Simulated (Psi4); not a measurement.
# Single-point calculation of CH6AlNO (part 1 of 2)

CH6AlNO, computed with PBE0/def2-SVP, UKS, dispersion D4 (Psi4 1.11).

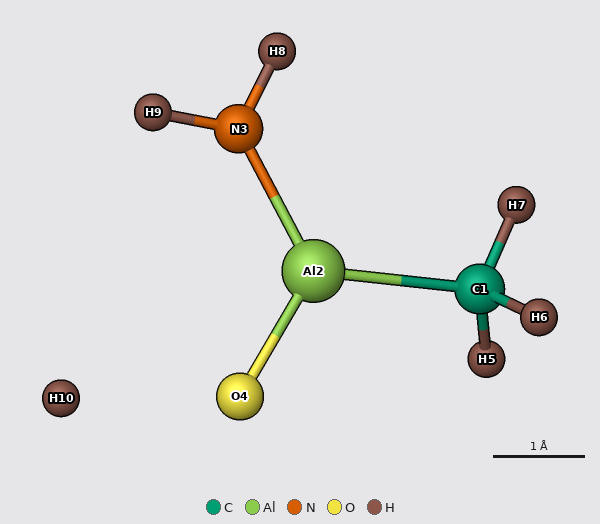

Figure 1. The structure as given in the input (ball-and-stick view, seen at a tilt; atoms are numbered from 1 in the order of the input). Sticks mark near contacts.

## Results in brief

| quantity | value |
| --- | --- |
| outcome | converged |
| total energy | −413.527093 hartree |
| dispersion energy | −0.004854 hartree |
| basis functions | 90 |
| ⟨S²⟩ | 0.784 |
| HOMO | −7.08 eV |
| LUMO | −3.53 eV |
| dipole moment | 2.01 D |
| hardware | 1 thread of Intel Xeon (Granite Rapids), 32 GiB of memory available, shared host |
| wall time | 12 s |
| peak memory | 0.65 GiB |

## Notes

Further notes kept with the run: spin contaminated. ⟨S²⟩ is 0.78 against 0.00 for a pure state: the solution is spin-contaminated.

## Input (calc.py)
```python
import psi4

psi4.set_memory(1600000000)
psi4.set_num_threads(1)
psi4.set_output_file('run.log', False)

molecule = psi4.geometry("""
0 1
C     -4.27682061     3.01061151     0.06602136
Al    -1.22226730     0.98633688    -0.07381837
N     -0.96261893    -1.92686491     1.55266890
O      1.24514810     2.08861413    -1.81331127
H     -4.97885386     3.42162694    -1.83390928
H     -3.91474908     4.83268544     0.97271196
H     -5.79181404     2.07746475     1.11406347
H     -2.35591400    -2.67784207     2.60902581
H      0.55634293    -3.07128305     1.57666843
H      4.73357497     0.23942830    -2.21116854
units au
symmetry c1
""")

psi4.set_options({
    'basis': 'def2-SVP',
    'reference': 'uks',
    'guess_mix': True,
})

psi4.set_options({'reference': 'uhf', 'stability_analysis': 'follow', 'max_attempts': 5})
psi4.energy("scf")
psi4.set_options({'reference': 'uks', 'stability_analysis': 'none', 'guess': 'read', 'guess_mix': False})

e_tot, wfn = psi4.energy("PBE0-D4", return_wfn=True)
print('E =', round(e_tot, 9))
for k, v in sorted(psi4.core.scalar_variables().items()):
    print(f'{k:45s} {v:18.10f}')
```

Launched with:
```bash
python calc.py
```

## The program's output
```
:01:06:32,92 INFO     [psi4.driver.driver:534] Return energy(): -412.34334497339717

    h
    h
    h

    -----------------------------------------------------------------------

    Memory:     1.5 GiB
    Threads:    1
                ecpint, einsums, f̶o̶r̶t̶e̶, gauxc, gcp, g̶d̶m̶a̶, geometric, g̶p̶u̶_̶d̶f̶c̶c̶,
                i̶n̶t̶e̶g̶r̶a̶t̶o̶r̶x̶x̶, i̶p̶i̶, libefp, m̶d̶i̶, m̶p̶2̶d̶, m̶r̶c̶c̶, ooo,
                o̶p̶e̶n̶f̶e̶r̶m̶i̶o̶n̶p̶s̶i̶4̶, pcmsolver, p̶s̶i̶4̶f̶o̶c̶k̶c̶i̶, p̶s̶i̶x̶a̶s̶,
                p̶y̶e̶i̶n̶s̶u̶m̶s̶, r̶e̶s̶p̶, s̶i̶m̶i̶n̶t̶, s̶n̶s̶m̶p̶2̶,
                v̶2̶r̶d̶m̶_̶c̶a̶s̶s̶c̶f̶

   => Loading Basis Set <=

    Name: DEF2-SVP
    Role: ORBITAL
    Keyword: BASIS

         ---------------------------------------------------------
                                   SCF
                              UHF Reference
                        1 Threads,   1525 MiB Core
         ---------------------------------------------------------

  ==> Geometry <==

    Molecular point group: c1
    Full point group: C1

    Geometry (in Bohr), charge = 0, multiplicity = 1:

       Center              X                  Y                   Z               Mass
    ------------   -----------------  -----------------  -----------------  -----------------
         C           -3.081143329481     2.023957021296     0.148875803690    12.000000000000
         AL          -0.026590019481    -0.000317608704     0.009036073690    26.981538530000
         N            0.233058350519    -2.913519398704     1.635523343690    14.003074004430
         O            2.440825380519     1.101959641296    -1.730456826310    15.994914619570
         H           -3.783176579481     2.434972451296    -1.751054836310     1.007825032230
         H           -2.719071799481     3.846030951296     1.055566403690     1.007825032230
         H           -4.596136759481     1.090810261296     1.196917913690     1.007825032230
         H           -1.160236719481    -3.664496558704     2.691880253690     1.007825032230
         H            1.752020210519    -4.057937538704     1.659522873690     1.007825032230
         H            5.929252250519    -0.747226188704    -2.128314096310     1.007825032230

  Running in c1 symmetry.

  Rotational constants: A =      0.20465  B =      0.17172  C =      0.09501 [cm^-1]
  Rotational constants: A =   6135.13638  B =   5148.14245  C =   2848.21721 [MHz]
  Nuclear repulsion =  154.093557619547454

  Charge       = 0
  Multiplicity = 1
  Electrons    = 40
  Nalpha       = 20
  Nbeta        = 20

  ==> Algorithm <==

  SCF Algorithm Type is DF.
  DIIS enabled.
  MOM disabled.
  Fractional occupation disabled.
  Guess Type is SAD.
  Energy threshold   = 1.00e-06
  Density threshold  = 1.00e-06
  Integral threshold = 1.00e-12

  ==> Primary Basis <==

  Basis Set: DEF2-SVP
    Blend: DEF2-SVP
    Number of shells: 44
    Number of basis functions: 90
    Number of Cartesian functions: 94
    Spherical Harmonics?: true
    Max angular momentum: 2

   => Loading Basis Set <=

    Name: (DEF2-SVP AUX)
    Role: JKFIT
    Keyword: DF_BASIS_SCF

  ==> Integral Setup <==

  DFHelper Memory: AOs need 0.030 GiB; user supplied 1.118 GiB.
  SCF_SUBTYPE=INCORE selected. In-core MEM_DF algorithm will be used.
  Using in-core AOs.

  ==> MemDFJK: Density-Fitted J/K Matrices <==

    J tasked:                   Yes
    K tasked:                   Yes
    wK tasked:                   No
    Memory [MiB]:              1144
    Algorithm:                 Core
    Schwarz Cutoff:           1E-12
    Mask sparsity (%):       3.3086
    Fitting Condition:        1E-10

   => Auxiliary Basis Set <=

  Basis Set: (DEF2-SVP AUX)
    Blend: DEF2-UNIVERSAL-JKFIT
    Number of shells: 149
    Number of basis functions: 465
    Number of Cartesian functions: 550
    Spherical Harmonics?: true
    Max angular momentum: 4

  Minimum eigenvalue in the overlap matrix is 1.3688740189E-02.
  Reciprocal condition number of the overlap matrix is 2.5829576009E-03.
    Using symmetric orthogonalization.

  ==> Pre-Iterations <==

  SCF Guess: Superposition of Atomic Densities via on-the-fly atomic UHF (no occupation information).

   -------------------------
    Irrep   Nso     Nmo
   -------------------------
     A         90      90
   -------------------------
    Total      90      90
   -------------------------

  ==> Iterations <==

                           Total Energy        Delta E     RMS |[F,P]|

   @DF-UHF iter SAD:  -410.68828510016584   -4.10688e+02   0.00000e+00
  Mixing beta HOMO/LUMO orbitals (20,21)
   @DF-UHF iter   1:  -411.80729734396198   -1.11901e+00   9.41043e-03 DIIS/ADIIS
   @DF-UHF iter   2:  -411.54752357586153    2.59774e-01   1.24515e-02 DIIS/ADIIS
   @DF-UHF iter   3:  -411.47718693261572    7.03366e-02   1.43031e-02 DIIS/ADIIS
   @DF-UHF iter   4:  -412.21256381164346   -7.35377e-01   1.34468e-03 DIIS/ADIIS
   @DF-UHF iter   5:  -412.22814529653675   -1.55815e-02   6.26095e-04 DIIS/ADIIS
   @DF-UHF iter   6:  -412.23215664419473   -4.01135e-03   4.57977e-04 DIIS/ADIIS
   @DF-UHF iter   7:  -412.23394240813082   -1.78576e-03   1.87627e-04 DIIS/ADIIS
   @DF-UHF iter   8:  -412.23461702439926   -6.74616e-04   9.91837e-05 DIIS
   @DF-UHF iter   9:  -412.23484804337346   -2.31019e-04   9.40145e-05 DIIS
   @DF-UHF iter  10:  -412.23512185286592   -2.73809e-04   9.72964e-05 DIIS
   @DF-UHF iter  11:  -412.23501538592279    1.06467e-04   7.78316e-05 DIIS
   @DF-UHF iter  12:  -412.23519936911083   -1.83983e-04   3.78155e-05 DIIS
   @DF-UHF iter  13:  -412.23534364493764   -1.44276e-04   1.62769e-05 DIIS
   @DF-UHF iter  14:  -412.23537655314840   -3.29082e-05   4.60838e-06 DIIS
   @DF-UHF iter  15:  -412.23537764768298   -1.09453e-06   1.63004e-06 DIIS
   @DF-UHF iter  16:  -412.23537768071162   -3.30286e-08   6.88451e-07 DIIS
  Energy and wave function converged.

    Negative totally symmetric eigenvalue detected: -0.269236
    Wavefunction unstable!
    Lowest UHF->UHF stability eigenvalues:
       A -0.269236

    Rotating orbitals by 0.5 * pi / 2 radians along unstable eigenvector.
    Running SCF again with the rotated orbitals.
   @DF-UHF iter  17:  -412.15004589219376   -4.12150e+02   3.38863e-03 DIIS/ADIIS
   @DF-UHF iter  18:  -412.31518800398152   -1.65142e-01   1.24254e-03 DIIS/ADIIS
   @DF-UHF iter  19:  -412.33825076190379   -2.30628e-02   3.80616e-04 DIIS/ADIIS
   @DF-UHF iter  20:  -412.34017023157452   -1.91947e-03   1.80258e-04 DIIS/ADIIS
   @DF-UHF iter  21:  -412.34059621946096   -4.25988e-04   1.11225e-04 DIIS/ADIIS
   @DF-UHF iter  22:  -412.34097412346119   -3.77904e-04   9.46796e-05 DIIS
   @DF-UHF iter  23:  -412.34133969296607   -3.65570e-04   8.42145e-05 DIIS
   @DF-UHF iter  24:  -412.34221440770517   -8.74715e-04   5.89801e-05 DIIS
   @DF-UHF iter  25:  -412.34251983281285   -3.05425e-04   4.77570e-05 DIIS
   @DF-UHF iter  26:  -412.34262850689640   -1.08674e-04   3.89737e-05 DIIS
   @DF-UHF iter  27:  -412.34275781597444   -1.29309e-04   3.55768e-05 DIIS
   @DF-UHF iter  28:  -412.34286402430803   -1.06208e-04   3.44257e-05 DIIS
   @DF-UHF iter  29:  -412.34299168381636   -1.27660e-04   2.90354e-05 DIIS
   @DF-UHF iter  30:  -412.34321856318854   -2.26879e-04   2.18453e-05 DIIS
   @DF-UHF iter  31:  -412.34328798285435   -6.94197e-05   1.62172e-05 DIIS
   @DF-UHF iter  32:  -412.34333562040894   -4.76376e-05   1.21751e-05 DIIS
   @DF-UHF iter  33:  -412.34334326601356   -7.64560e-06   4.41762e-06 DIIS
   @DF-UHF iter  34:  -412.34334486109998   -1.59509e-06   2.96855e-06 DIIS
   @DF-UHF iter  35:  -412.34334493214152   -7.10415e-08   2.50758e-06 DIIS
   @DF-UHF iter  36:  -412.34334495806468   -2.59232e-08   1.60795e-06 DIIS
   @DF-UHF iter  37:  -412.34334497339717   -1.53325e-08   2.01910e-07 DIIS
    Wavefunction stable under totally symmetric rotations.
    Lowest totally symmetric eigenvalue: 0.014757
    Lowest UHF->UHF stability eigenvalues:
       A 0.014757

    Stability analysis over.

  ==> Post-Iterations <==

   @Spin Contamination Metric:   9.476390204E-01
   @S^2 Expected:                0.000000000E+00
   @S^2 Observed:                9.476390204E-01
   @S   Expected:                0.000000000E+00
   @S   Observed:                0.000000000E+00

    Orbital Energies [Eh]
    ---------------------

    Alpha Occupied:

       1A    -58.435008     2A    -20.540295     3A    -15.524593
       4A    -11.202648     5A     -4.872956     6A     -3.191962
       7A     -3.191338     8A     -3.189184     9A     -1.139934
      10A     -1.089281    11A     -0.913037    12A     -0.636776
      13A     -0.594163    14A     -0.548564    15A     -0.544510
      16A     -0.528987    17A     -0.482922    18A     -0.461570
      19A     -0.433374    20A     -0.400346

    Alpha Virtual:

      21A      0.088537    22A      0.115648    23A      0.135458
      24A      0.209130    25A      0.213082    26A      0.245816
      27A      0.260160    28A      0.265334    29A      0.284596
      30A      0.354951    31A      0.370557    32A      0.488454
      33A      0.563251    34A      0.583678    35A      0.591074
      36A      0.642448    37A      0.676211    38A      0.698290
      39A      0.756417    40A      0.799742    41A      0.833533
      42A      0.873492    43A      0.891627    44A      0.920403
      45A      0.929386    46A      0.934392    47A      0.978703
      48A      1.073132    49A      1.084753    50A      1.118575
      51A      1.126911    52A      1.242962    53A      1.280338
      54A      1.293404    55A      1.316102    56A      1.460697
      57A      1.495783    58A      1.522315    59A      1.556745
      60A      1.629754    61A      1.630903    62A      1.668194
      63A      1.816851    64A      1.904703    65A      1.931733
      66A      2.037817    67A      2.038120    68A      2.062147
      69A      2.133091    70A      2.208836    71A      2.257363
      72A      2.286228    73A      2.490855    74A      2.545319
      75A      2.581193    76A      2.752886    77A      2.768854
      78A      2.840755    79A      2.944453    80A      3.031007
      81A      3.049817    82A      3.053854    83A      3.105600
      84A      3.124379    85A      3.216812    86A      3.289971
      87A      3.297676    88A      3.478113    89A      3.532660
      90A      3.728319

    Beta Occupied:

       1A    -58.434603     2A    -20.577048     3A    -15.524636
       4A    -11.203200     5A     -4.872293     6A     -3.191448
       7A     -3.190564     8A     -3.188790     9A     -1.292232
      10A     -1.090142    11A     -0.914686    12A     -0.638808
      13A     -0.619763    14A     -0.604339    15A     -0.550661
      16A     -0.546312    17A     -0.538124    18A     -0.525955
      19A     -0.435167    20A     -0.400957

    Beta Virtual:

      21A      0.090605    22A      0.126618    23A      0.133889
      24A      0.192876    25A      0.215628    26A      0.242069
      27A      0.259831    28A      0.264687    29A      0.284580
      30A      0.315999    31A      0.368193    32A      0.490059
      33A      0.562590    34A      0.581808    35A      0.584315
      36A      0.674666    37A      0.696982    38A      0.752704
      39A      0.799224    40A      0.800848    41A      0.833494
      42A      0.874207    43A      0.884284    44A      0.919262
      45A      0.929011    46A      0.933950    47A      0.975973
      48A      1.072850    49A      1.076339    50A      1.117475
      51A      1.125406    52A      1.225035    53A      1.247528
      54A      1.291936    55A      1.298006    56A      1.395518
      57A      1.495075    58A      1.514443    59A      1.556841
      60A      1.618942    61A      1.753875    62A      1.774951
      63A      1.816822    64A      1.904532    65A      1.982392
      66A      2.037763    67A      2.038431    68A      2.061878
      69A      2.132360    70A      2.208547    71A      2.256749
      72A      2.285205    73A      2.490357    74A      2.545124
      75A      2.579136    76A      2.752155    77A      2.767792
      78A      2.838479    79A      2.936584    80A      2.939118
      81A      2.945292    82A      3.031317    83A      3.068098
      84A      3.088091    85A      3.173885    86A      3.289621
      87A      3.295843    88A      3.459991    89A      3.507150
      90A      3.727956

    Final Occupation by Irrep:
              A
    DOCC [    20 ]
    SOCC [     0 ]
    NA   [    20 ]
    NB   [    20 ]

  @DF-UHF Final Energy:  -412.34334497339717

   => Energetics <=

    Nuclear Repulsion Energy =            154.0935576195474539
    One-Electron Energy =                -876.6126636481668584
    Two-Electron Energy =                 310.1757610552222104
    Total Energy =                       -412.3433449733971656

  UHF NO Occupations:
  HONO-2 :   18  A 1.9993024
  HONO-1 :   19  A 1.9986971
  HONO-0 :   20  A 1.2394673
  LUNO+0 :   21  A 0.7605327
  LUNO+1 :   22  A 0.0013029
  LUNO+2 :   23  A 0.0006976
  LUNO+3 :   24  A 0.0003514

Computation Completed

Properties will be evaluated at   0.000000,   0.000000,   0.000000 [a0]

Properties computed using the SCF density matrix

 Multipole Moments:

 ------------------------------------------------------------------------------------
     Multipole            Electronic (a.u.)      Nuclear  (a.u.)        Total (a.u.)
```
